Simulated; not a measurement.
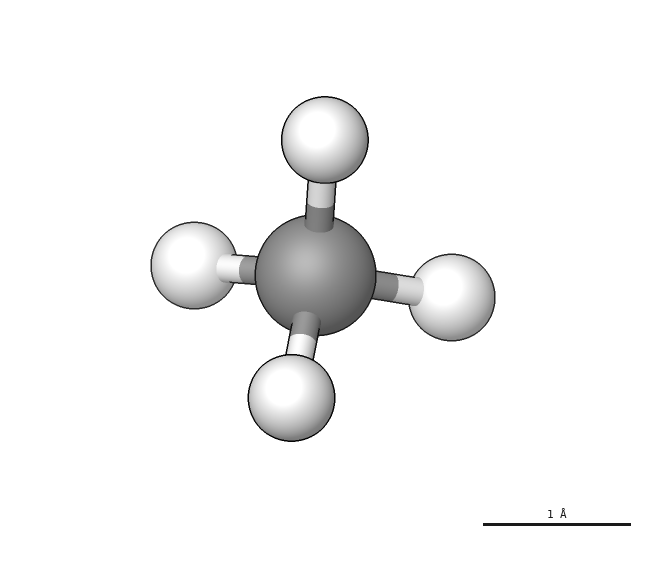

A ball-and-stick model of a molecule. Colours: carbon grey, hydrogen white.

> Give the formula.

CH₄, 5 atoms: 1 carbon and 4 hydrogen.

> Count the bonded pairs by element.

4 C–H. Sticks follow a distance rule.

> What is the point group of this geometry?

Td.

More results for the same structure follow; atom numbers are the same in all pictures, views and colours differ. Computed geometry: PBE0-D4/def2-TZVP optimisation.

## Geometry

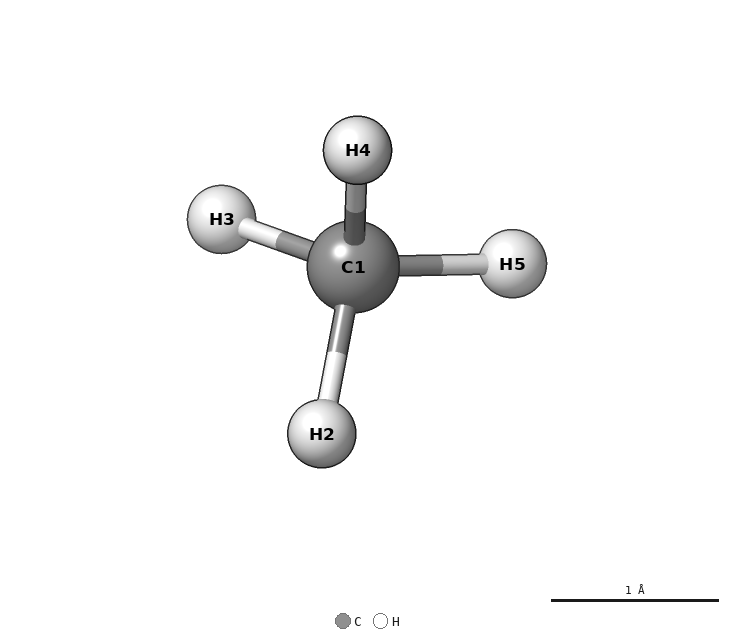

Numbered structure.

Give the bond lengths.

```
 bond  length (Å)
C1–H2       1.090
C1–H3       1.090
C1–H4       1.090
C1–H5       1.090
```

## Electronic properties

Method: RKS PBE0-D4/def2-TZVPP.

> Estimate the LUMO energy (Kohn–Sham orbital).

1.70 eV.

> What is the HOMO energy (Kohn–Sham orbital)?

−10.98 eV.

## Vibrations

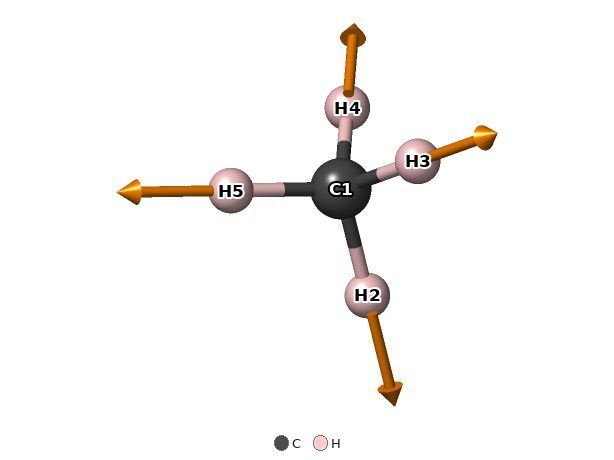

The arrows show one normal mode. Harmonic vibrations computed with RKS PBE0-D4/def2-TZVP at a stationary point of the same level.

> Describe the motion.

Mostly in-phase stretching of 4 C–H bonds.

> Estimate its harmonic wavenumber.

3047 cm⁻¹; it is mode 6 of 9 counted from the lowest.

## Charges

The questions are on Mulliken charges. Method: RKS PBE0-D4/def2-TZVP.

Give the Mulliken charges atom by atom.

```
atom  value (e)
  C1      −0.53
  H2       0.13
  H3       0.13
  H4       0.13
  H5       0.13
```

Mulliken values depend strongly on the basis set and can even reverse the polarity of a bond.

Wall-clock times with 5 atoms in the input: PBE0-D4/def2-TZVPP, 0.3 s; PBE0-D4/def2-TZVP relaxation, 1.1 s; PBE0-D4/def2-TZVP vibrational analysis, 6 s. They ran on 8 threads of virtual AMD Turin. Launch command: `dft run in.yaml --threads 8 --pin off --events-out ev --progress --plain --max-ram 19148MiB`. Each time covers all that its run computed. The hosts were shared with other jobs. The program was a development build.
